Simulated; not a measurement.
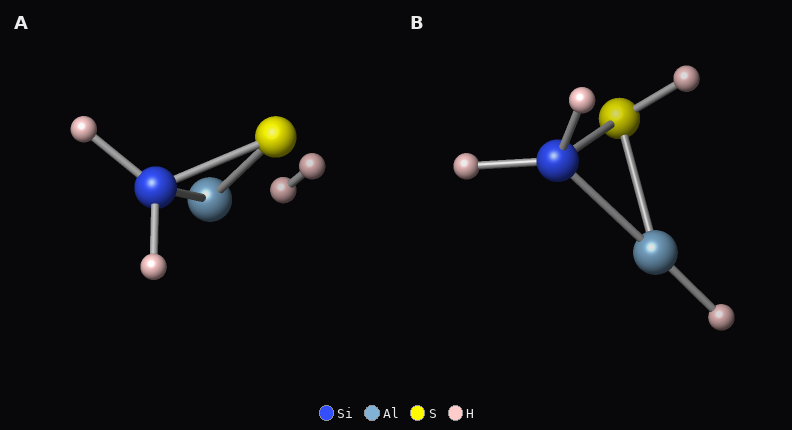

2 stationary structures of one formula. Charge +1, singlet. Geometries: PBE0-D4/def2-TZVP. Electronic energies: RHF-CCSD(T) (frozen core)/def2-TZVPP, without zero-point energy. No frequency run is at hand to confirm each as a minimum. Each is one conformer, not always the lowest.

**Rank them by energy, lowest first.**

B is lowest (C1); A lies 103.2 kJ/mol above it.

Run times: of two timed runs behind this (CCSD(T)/def2-TZVPP), the shorter took 23 s of wall time and the longer 24 s, on 2 threads of Arm Neoverse V2. Shared hosts; development build.
